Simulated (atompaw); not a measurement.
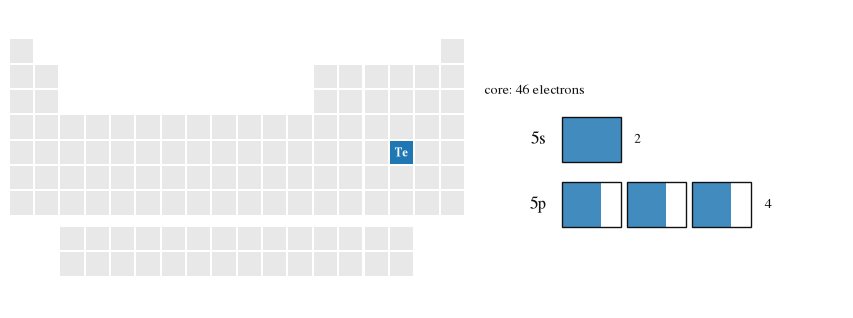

Fig. 1: Left, the place of tellurium in the periodic table; right, the valence shells of the reference configuration: a box for each of the 2l + 1 orbitals, shaded by the share of the shell that is filled, with the electron count at the right.

# Run report: Te, pseudopotential generation

- system: tellurium (Te, Z = 52), core [Kr] 4d10, reference valence 5s2 5p4, valence charge 6.
- method: PAW (atompaw) potential, LDA (PW92), scalar-relativistic, made with atompaw 4.2.0.5

### Input
```
Te 52
LDA-PW scalarrelativistic loggrid 1500 logderivrange -3 5 201
5 5 4 0 0 0
5 1 4
0 0 0
c
c
c
c
v
c
c
c
v
c
c
2
2.25 1.80 1.50 1.90
y
0.55
n
y
1.65
n
y
-0.05
y
2.45
n
bloechl sinc
bessel
```

The lines that ask for output files, and the closing END, are left off the end of the input.

Hardware: 1 CPU thread, shared host.

Launched with:
```bash
atompaw < Te.input > Te.log
```

### Log
```
 Completed calculations for Te (AE)

 Exchange-correlation type: LDA, Perdew-Wang correlation

 Radial integration grid is logarithmic
 r0 =   1.6774151E-04 h =   8.7225585E-03   n =      1500 rmax =   8.0000000E+01

 Scalar relativistic calculation

 AEatom converged in  29 iterations
   nz     =  52.00
   delta  =       4.239910718967E-15

 All Electron Orbital energies:
  n  l      occupancy      energy
  1  0      2.0000000E+00 -2.3220752E+03
  2  0      2.0000000E+00 -3.5616075E+02
  3  0      2.0000000E+00 -7.0839352E+01
  4  0      2.0000000E+00 -1.2053431E+01
  5  0      2.0000000E+00 -1.1287636E+00
  2  1      6.0000000E+00 -3.1990650E+02
  3  1      6.0000000E+00 -5.9053525E+01
  4  1      6.0000000E+00 -8.3933169E+00
  5  1      4.0000000E+00 -4.4915811E-01
  3  2      1.0000000E+01 -4.1181012E+01
  4  2      1.0000000E+01 -3.0649366E+00

 Total energy
   Total                    :   -13577.69734323438934

 ---
 Completed calculations for Te (SC)

 Exchange-correlation type: LDA, Perdew-Wang correlation

 Radial integration grid is logarithmic
 r0 =   1.6774151E-04 h =   8.7225585E-03   n =      1500 rmax =   8.0000000E+01

 Scalar relativistic calculation

 SCatom converged in   4 iterations
   nz     =  52.00
   delta  =       8.975664511403E-17

 Valence Electron Orbital energies:
  n  l      occupancy      energy
   5  0      2.0000000E+00 -1.1287636E+00
   5  1      4.0000000E+00 -4.4915812E-01

 Total energy
   Total                    :   -13577.69734325500031
   Valence                  :     -350.98407548409381

 PAW parameters:
       lmax =            2
         rc =    2.2578838662757850
        irc =         1091
   rc_shape =    1.8154728700620852
    rc_vloc =    1.5115772873059228
    rc_core =    1.9130255190976506

iter nodes cp cpmin cpmax 999 1 1.3175009E+00 -1.0000000E+02 1.8923565E+00
iter nodes del 999 1 1.6040266700594747
bsolv iter cp 1000 1.0354044395203066
iter nodes cp cpmin cpmax 1000 1 1.0354044E+00 -1.0000000E+02 1.8923565E+00
iter nodes del 1000 1 2.6360500883083517
terminating projector 1000
```

### What the run reported

| quantity | value |
| --- | --- |
| outcome | ended with an error |
| wall time | 4.3 s |

### Diagnosis

The generator stopped with the message “atompaw: terminating projector 1000”. In words: the iteration for the Blöchl projector did not settle.
